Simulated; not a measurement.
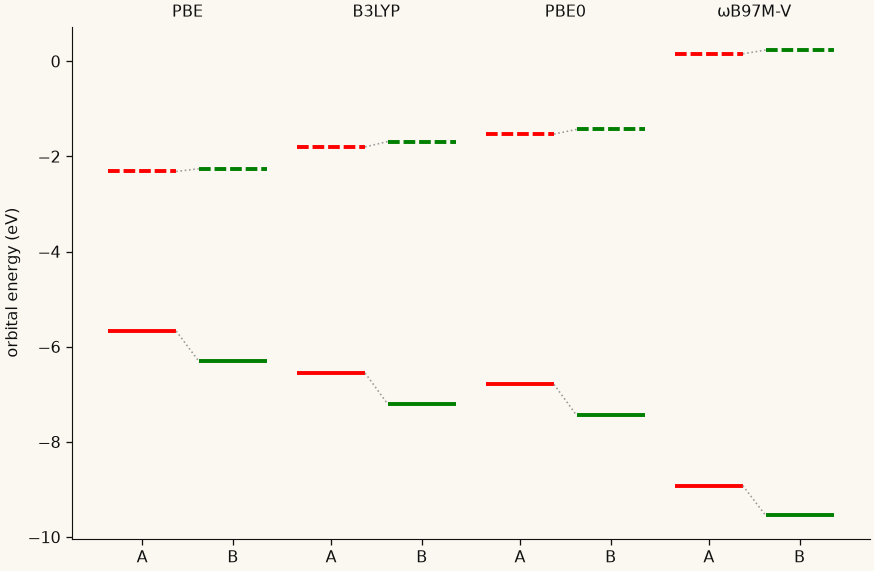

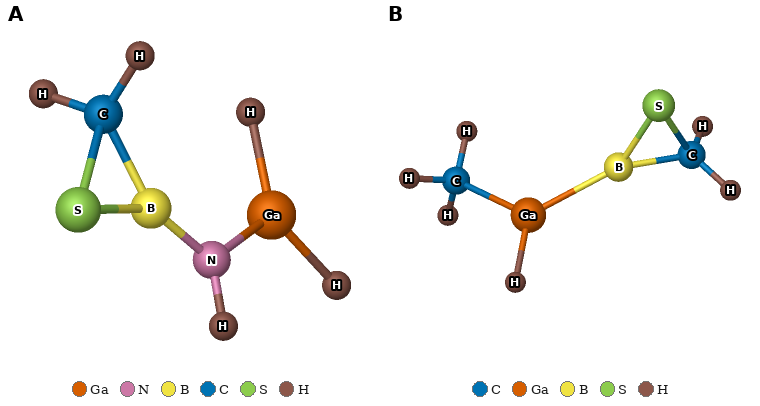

One change: A, CH₅BGaNS (SMILES [GaH2][NH]B1CS1), becomes B, C₂H₆BGaS (SMILES [CH3][GaH][B]1CS1). GaNH₃ (bound through N) on B is replaced by CH₄Ga (bound through Ga). HOMO (solid) and LUMO (dashed) computed in def2-TZVPP at PBE0-D4/def2-TZVP geometries, both minima by their frequencies, gas phase. Empty levels above zero depend strongly on the basis.

### What does the change do to HOMO and LUMO?

PBE: the HOMO falls by 0.64 eV, the LUMO rises by 0.06 eV, and the separation goes from 3.35 to 4.05 eV. B3LYP: the HOMO falls by 0.65 eV, the LUMO rises by 0.11 eV, and the separation goes from 4.75 to 5.52 eV. PBE0: the HOMO falls by 0.65 eV, the LUMO rises by 0.10 eV, and the separation goes from 5.26 to 6.01 eV. ωB97M-V: the HOMO falls by 0.62 eV, the LUMO rises by 0.08 eV, and the separation goes from 9.08 to 9.78 eV.

### Do the functionals agree on the effect?

They agree on the direction for both levels; the HOMO shift lies between −0.65 and −0.62 eV and the LUMO shift between 0.06 and 0.11 eV, while the separations themselves differ by up to 5.7 eV between functionals.

Caveats: one conformer of each flexible molecule.
